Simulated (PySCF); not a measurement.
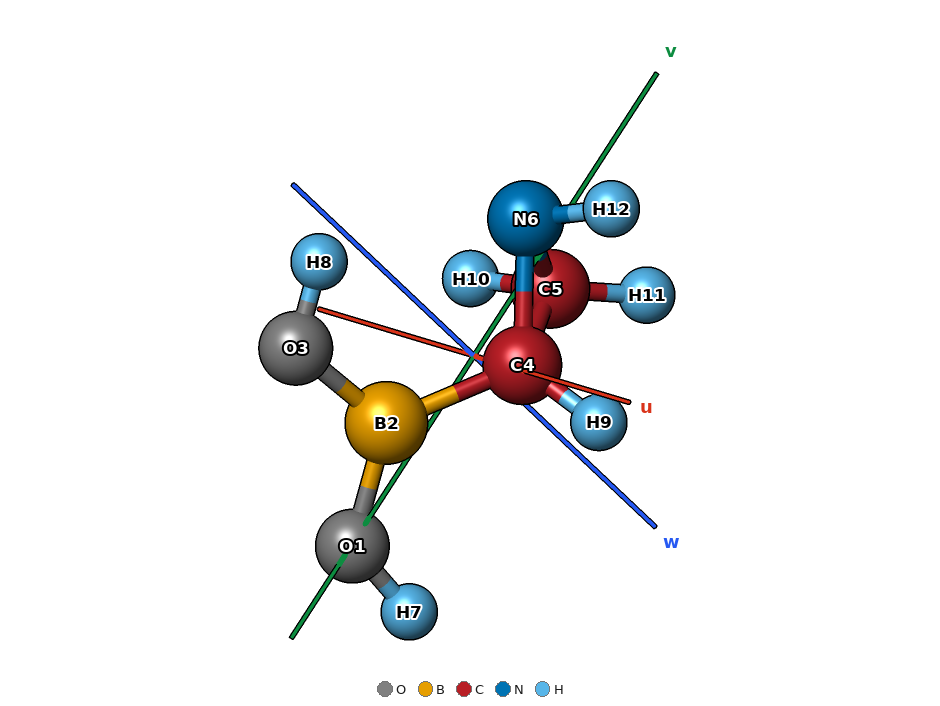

The lines u, v and w are the principal axes of the static dipole polarisability. Geometry: a frame of a GFN2-xTB molecular-dynamics simulation, not a minimum. Level of theory: PBE0/def2-SVPD (PySCF 2.14.0).

### Along which axis is the molecule most polarisable, and along which least?

Most along v (close to the long direction O1···N6), least along u.

### Give the three principal values.

u 44.6, v 58.0, w 53.2 bohr³; mean 52.0, anisotropy 11.8 bohr³.

The TDDFT PBE0/def2-SVPD run behind this (12 atoms in its input) needed 39 s of wall time on one thread (processor not recorded).
